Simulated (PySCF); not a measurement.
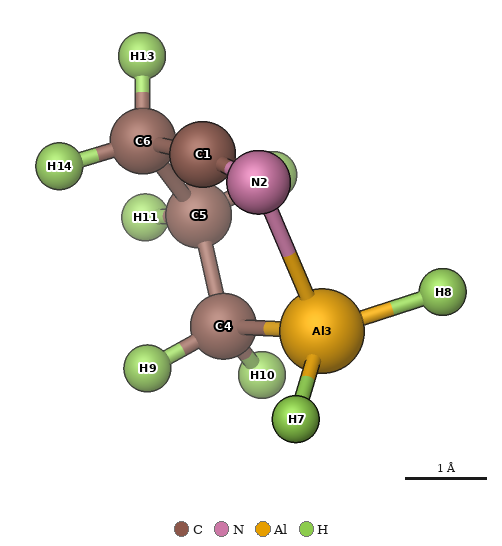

Fig. 1: The structure as given in the input (ball-and-stick view, seen at a tilt; atoms are numbered from 1 in the order of the input). Sticks mark near contacts.

**What a change does: excited-state calculation on C₄H₈AlN**

System: C₄H₈AlN, SMILES C1#[N+][AlH2-][CH2]CC1.
Method of run 1: TDDFT LDA/def2-SVPD, vertical, gas phase, core orbitals frozen in the response (PySCF 2.14.0).

The geometry comes from this level: PBE0-D3(BJ)/def2-SVP. Text and figures count atoms from 1; the logs count them from 0 in places.

**Input file, run 1**
```
{"job": {"kind": "uv", "xc": "LDA", "basis": "def2-SVPD", "ip": true}, "charge": 0, "multiplicity": 1}
C     -0.481221     0.689155     2.107030
N     -1.102803     0.005698     2.810970
Al    -1.705580    -1.524600     1.304785
C     -0.971637    -0.539250    -0.297353
C      0.340752     0.214625    -0.088947
C      0.222575     1.308509     1.003269
H     -3.291290    -1.528650     1.479615
H     -0.819187    -2.743285     1.837221
H     -1.737777     0.153377    -0.693982
H     -0.822689    -1.292210    -1.092365
H      0.699826     0.723387    -1.000307
H      1.139889    -0.481734     0.215934
H      1.199924     1.691410     1.333738
H     -0.378675     2.163160     0.652701
```

The first line tells a small driver script what to run in PySCF; the rest is the geometry in Å.

Command:
```bash
OMP_NUM_THREADS=1 python <driver script> task.json out
```

Hardware: 1 CPU thread, shared host.

**Output (run 1)**
```
coarse grid: 11992 points
cycle   1  E = -451.0168036728  dE =  3.250e-01  |g| = 6.037e-01  |ddm| = 5.147e+00
cycle   2  E = -450.6886696751  dE =  3.281e-01  |g| = 1.294e+00  |ddm| = 3.011e+00
cycle   3  E = -451.0891842383  dE = -4.005e-01  |g| = 3.650e-01  |ddm| = 2.268e+00
cycle   4  E = -451.1165732977  dE = -2.739e-02  |g| = 1.138e-01  |ddm| = 4.063e-01
cycle   5  E = -451.1198175159  dE = -3.244e-03  |g| = 1.979e-02  |ddm| = 1.764e-01
cycle   6  E = -451.1199166237  dE = -9.911e-05  |g| = 7.922e-03  |ddm| = 4.006e-02
cycle   7  E = -451.1199326498  dE = -1.603e-05  |g| = 9.279e-04  |ddm| = 1.204e-02
cycle   8  E = -451.1199329040  dE = -2.542e-07  |g| = 2.712e-04  |ddm| = 2.456e-03
final grid: 110696 points
cycle   9  E = -451.2103559002  dE = -4.250e-05  |g| = 2.986e-03  |ddm| = 1.093e-01
cycle  10  E = -451.2103515573  dE =  4.343e-06  |g| = 4.991e-03  |ddm| = 1.036e-02
cycle  11  E = -451.2103581975  dE = -6.640e-06  |g| = 6.797e-04  |ddm| = 6.743e-03
cycle  12  E = -451.2103582322  dE = -3.478e-08  |g| = 6.384e-04  |ddm| = 1.312e-03
cycle  13  E = -451.2103583144  dE = -8.218e-08  |g| = 1.454e-04  |ddm| = 6.317e-04
cycle  14  E = -451.2103583192  dE = -4.780e-09  |g| = 3.589e-05  |ddm| = 2.184e-04
cycle  15  E = -451.2103583195  dE = -3.328e-10  |g| = 6.628e-06  |ddm| = 6.669e-05
converged SCF energy = -451.2103583195

Static polarisability (au): isotropic 84.779, principal 72.891 80.538 100.907

Singlet excitations
state   eV       nm        f      main configurations
  1   3.8017    326.1   0.00826   H->L 1.00
  2   4.0099    309.2   0.00686   H-1->L 0.99
  3   4.4262    280.1   0.00034   H->L+1 1.00
  4   4.6486    266.7   0.00979   H-1->L+1 0.99
  5   5.4271    228.5   0.00486   H->L+2 0.99
  6   5.6132    220.9   0.01791   H-1->L+2 0.98
  7   6.0746    204.1   0.01860   H->L+3 0.76, H-2->L 0.21
  8   6.1124    202.8   0.01561   H-2->L 0.64, H->L+3 0.22, H-3->L 0.10
  9   6.3121    196.4   0.00164   H-1->L+3 0.96
 10   6.4450    192.4   0.05010   H-3->L 0.84, H-2->L 0.12

Triplet excitations (Tamm-Dancoff, eV): 3.7003 3.8701 4.3903 4.5603
Vertical ionisation energy (delta-SCF) = 9.5244 eV
Vertical electron affinity (delta-SCF) = -0.3047 eV
```

For run 2 the input was changed thus:
```diff
-"xc": "LDA"
+"xc": "LC-wPBE"
```

How does run 2 compare with run 1?

The total energies belong to different methods, so their difference says nothing on which is more stable or more accurate. The HOMO goes from −6.11 to −9.96 eV. The LUMO goes from −2.37 to 1.18 eV. The dipole moment goes from 5.26 to 5.37 D. The lowest excitation goes from 3.80 to 6.16 eV. The strongest computed line goes from 6.45 to 7.93 eV (the strongest in each run, whichever transition that is). The functional changes from LDA to LC-wPBE. Exact exchange removes part of the self-interaction error of semilocal functionals, which pushes filled and empty levels apart. The SCF takes 13 iterations against 15.

**Output (run 2)**
```
coarse grid: 11992 points
cycle   1  E = -453.7945932225  dE =  6.812e-01  |g| = 5.235e-01  |ddm| = 4.604e+00
cycle   2  E = -453.7766083044  dE =  1.798e-02  |g| = 6.970e-01  |ddm| = 1.415e+00
cycle   3  E = -453.8759799716  dE = -9.937e-02  |g| = 6.641e-02  |ddm| = 7.405e-01
cycle   4  E = -453.8771604653  dE = -1.180e-03  |g| = 3.365e-02  |ddm| = 1.542e-01
cycle   5  E = -453.8774718248  dE = -3.114e-04  |g| = 4.915e-03  |ddm| = 6.478e-02
cycle   6  E = -453.8774821938  dE = -1.037e-05  |g| = 1.552e-03  |ddm| = 1.557e-02
cycle   7  E = -453.8774835711  dE = -1.377e-06  |g| = 4.689e-04  |ddm| = 5.192e-03
final grid: 110696 points
cycle   8  E = -453.9567439296  dE = -2.089e-05  |g| = 3.187e-03  |ddm| = 5.925e-02
cycle   9  E = -453.9567460375  dE = -2.108e-06  |g| = 2.391e-03  |ddm| = 9.090e-03
cycle  10  E = -453.9567469057  dE = -8.682e-07  |g| = 5.005e-04  |ddm| = 3.244e-03
cycle  11  E = -453.9567469575  dE = -5.177e-08  |g| = 2.450e-04  |ddm| = 8.353e-04
cycle  12  E = -453.9567469623  dE = -4.808e-09  |g| = 4.189e-05  |ddm| = 3.565e-04
cycle  13  E = -453.9567469629  dE = -5.987e-10  |g| = 9.761e-06  |ddm| = 1.067e-04
converged SCF energy = -453.9567469629

Static polarisability (au): isotropic 76.418, principal 66.690 73.078 89.484

Singlet excitations
state   eV       nm        f      main configurations
  1   6.1586    201.3   0.00825   H->L 0.91
  2   6.5539    189.2   0.00480   H-1->L 0.72, H-1->L+4 0.10
  3   7.0236    176.5   0.00132   H->L+2 0.43, H->L+1 0.41
  4   7.2822    170.3   0.01281   H->L+2 0.27, H->L+4 0.26, H->L+3 0.25
  5   7.4047    167.4   0.01085   H-5->L 0.32, H-1->L+4 0.13, H-2->L 0.12
  6   7.6712    161.6   0.03760   H->L+1 0.25, H->L+5 0.20, H->L+2 0.13
  7   7.7469    160.0   0.07096   H-1->L+1 0.33, H-1->L+2 0.24
  8   7.9269    156.4   0.07663   H-1->L+2 0.19, H-1->L+4 0.18, H-1->L 0.12
  9   8.1008    153.1   0.01192   H-1->L+5 0.23, H-2->L 0.09, H-1->L+4 0.08
 10   8.3411    148.6   0.04651   H-1->L+2 0.29

Triplet excitations (Tamm-Dancoff, eV): 5.8024 6.0234 6.2873 6.5908
Vertical ionisation energy (delta-SCF) = 9.5259 eV
```

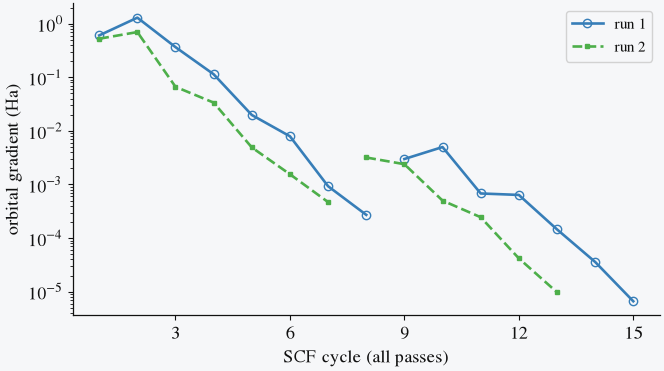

Fig. 2: Convergence of the two runs: orbital gradient against the SCF cycle. A break in a curve parts two SCF passes (coarse and final grid). Run 1 takes 15 cycles in all, and run 2 takes 13.

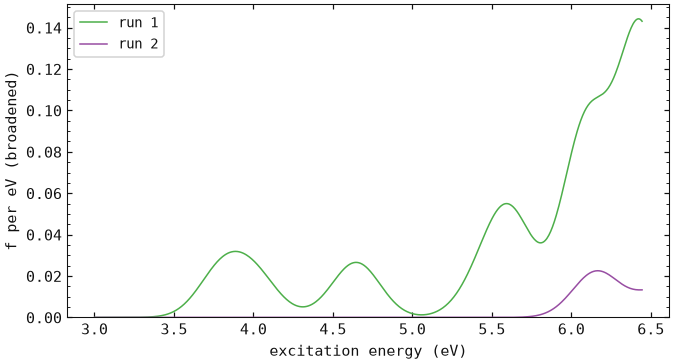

Fig. 3: Absorption of the two runs from their computed states, each broadened by a Gaussian of 0.35 eV full width; the range ends where the shorter list of states ends.

**The two runs side by side**

```tsv
quantity	run 1	run 2
outcome	converged	converged
total energy (hartree)	−451.210358	−453.956747
HOMO (eV)	−6.11	−9.96
LUMO (eV)	−2.37	1.18
dipole moment (D)	5.26	5.37
lowest excitation (eV)	3.80	6.16
SCF iterations	15	13
strongest computed line (eV)	6.45	7.93
basis functions	188	188
wall time (shared host)	2.2 min	2.3 min
```

Hardware for the timed runs behind this: one thread of Arm Neoverse V1. The machines were shared with other jobs.
